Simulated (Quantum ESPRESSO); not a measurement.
# Band gap under strain: honeycomb ZnS monolayer

Runs of a honeycomb ZnS monolayer, by PBE in Quantum ESPRESSO; each point is a run of its own.

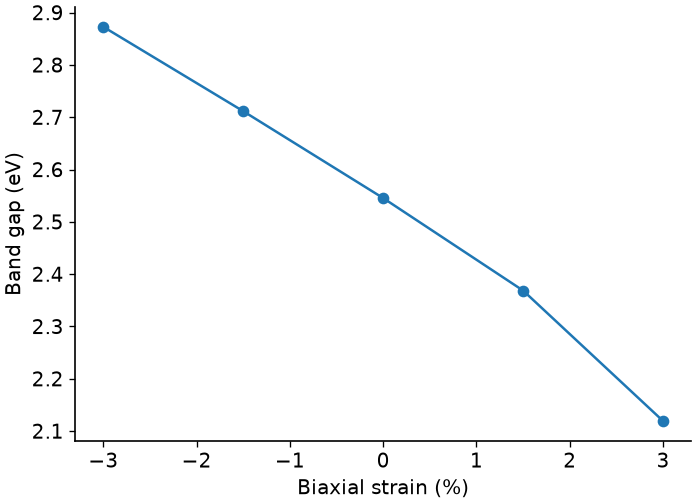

The gap is 2.55 eV in the starting cell, from which the strain counts, 2.87 eV at −3 % and 2.12 eV at +3 %. The gaps are taken between the mesh's k-points, so a finer mesh can make them a little smaller.

| Biaxial strain (%) | Band gap (eV) |
| --- | --- |
| −3 | 2.87 |
| −1.5 | 2.71 |
| 0 | 2.55 |
| 1.5 | 2.37 |
| 3 | 2.12 |

Values given without a source come from calculations.

The run (Quantum ESPRESSO, whole script of 5 runs, PBE, ZnS, k-mesh 12×12×1, cutoff 40 Ry) took 2.9 min on 2 MPI ranks of Arm Neoverse V2, shared host.

[This study's Quantum ESPRESSO runs used version 7.5.]
